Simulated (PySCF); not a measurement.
# N2H (dinitrogen monohydride) at UB3LYP/pcseg-2

Aim: the vertical doublet–quartet gap of N2H (dinitrogen monohydride) at UB3LYP/pcseg-2, from 2 runs. 

The calculation is run with PySCF 2.14.0.

## Step 1: The structure to begin with

N2H has 3 atoms, charge 0, and is taken as a doublet. As SMILES, `[N]=N`. The coordinates come from a PBE0-D4/def2-TZVP relaxation.

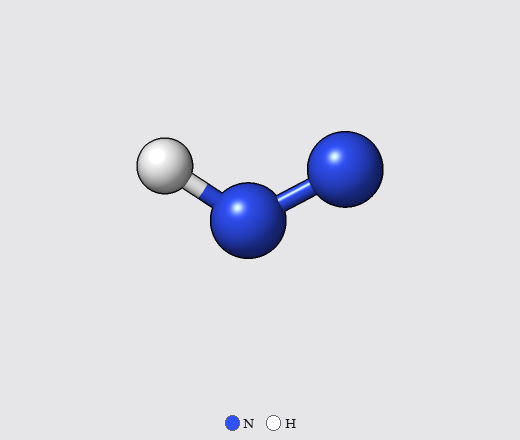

The structure, seen from a chosen angle (nitrogen blue, hydrogen white).

## Step 2: A single-point energy at UB3LYP/pcseg-2

Contents of input.py:

```python
from pyscf import gto, dft

system = gto.Mole()
system.atom = '''
N      1.342707    -1.146535     0.616391
N     -0.507694    -0.411412    -0.321442
H     -0.835013     1.557947    -0.294948
'''
system.unit = 'bohr'
system.charge = 0
system.max_memory = 1860
system.verbose = 3
system.spin = 1
system.basis = 'pcseg-2'
system.build()

mf = dft.UKS(system)
mf.xc = 'b3lyp'
mf.conv_tol = 1e-10
mf.grids.level = 4
mf.kernel()
if not mf.converged:
    mf = mf.newton().run(mf.mo_coeff, mf.mo_occ)

energy = mf.e_tot
print(f'total energy: {energy:.8f} hartree')
```

The run is started by

```
$ OMP_NUM_THREADS=1 python input.py
```

Standard output:

```text
WARN: HOMO -0.145646286613386 >= LUMO -0.145646286613387

converged SCF energy = -110.079322130666  <S^2> = 0.75497348  2S+1 = 2.0049673
total energy: -110.07932213 hartree
```

Run time: 5.4 s. Hardware: 1 thread of Intel Xeon 6975P-C (Granite Rapids), shared host; peak memory 0.34 GiB.

## Step 3: The quartet

Contents of job.py:

```python
from pyscf import gto, dft

mol = gto.Mole()
mol.atom = '''
N      1.342707    -1.146535     0.616391
N     -0.507694    -0.411412    -0.321442
H     -0.835013     1.557947    -0.294948
'''
mol.basis = 'pcseg-2'
mol.verbose = 3
mol.unit = 'bohr'
mol.spin = 3
mol.max_memory = 1860
mol.build()

calc0 = dft.UKS(mol, xc='b3lyp')
calc0.conv_tol = 1e-10
calc0.grids.level = 4
calc0.kernel()
if not calc0.converged:
    calc0 = calc0.newton().run(calc0.mo_coeff, calc0.mo_occ)

etot = calc0.e_tot
print('E(%s) = %.9f' % ('B3LYP', etot))
```

The run is started by

```
$ OMP_NUM_THREADS=1 python job.py
```

Standard output:

```text
WARN: HOMO -0.0809744079458286 >= LUMO -0.401373804175403

WARN: HOMO -0.184358025237142 >= LUMO -0.30294617543521

WARN: HOMO -0.166982555484533 >= LUMO -0.28183363112823

WARN: HOMO -0.166614903558171 >= LUMO -0.277096153122725

WARN: HOMO -0.1713213651072 >= LUMO -0.280122634865707

WARN: HOMO -0.17006641418253 >= LUMO -0.278331376895998

WARN: HOMO -0.170244865341464 >= LUMO -0.278499579266324

WARN: HOMO -0.170204957910064 >= LUMO -0.278456785770537

WARN: HOMO -0.170192405704045 >= LUMO -0.278451123954802

WARN: HOMO -0.170184776045993 >= LUMO -0.278454448190185

WARN: HOMO -0.170183346359027 >= LUMO -0.278456619753948

WARN: HOMO -0.170183945208763 >= LUMO -0.278457550051455

WARN: HOMO -0.17018367748802 >= LUMO -0.278457383646729

converged SCF energy = -109.85469776744  <S^2> = 3.7577422  2S+1 = 4.0038692
E(B3LYP) = -109.854697767
```

Wall time 5.7 s (1 thread of Intel Xeon 6975P-C (Granite Rapids), shared host); peak memory 0.34 GiB.

## Step 4: Results

Level: UB3LYP/pcseg-2.

```
                                        quantity          value
                           doublet: total energy  -110.07932 Eh
                          doublet: dipole moment         1.95 D
     doublet: HOMO energy (highest over α and β)       -6.07 eV
      doublet: LUMO energy (lowest over α and β)       -2.07 eV
                                   doublet: ⟨S²⟩          0.755
                           quartet: total energy  -109.85470 Eh
                          quartet: dipole moment         1.30 D
     quartet: HOMO energy (highest over α and β)       -4.63 eV
                                   quartet: ⟨S²⟩          3.758
vertical energy of the quartet above the doublet       6.112 eV
```

What this shows: At this shape the quartet lies 6.11 eV (590 kJ/mol) above the doublet. Mulliken charges (quartet) run from -0.09 on N1 to +0.17 on H3.
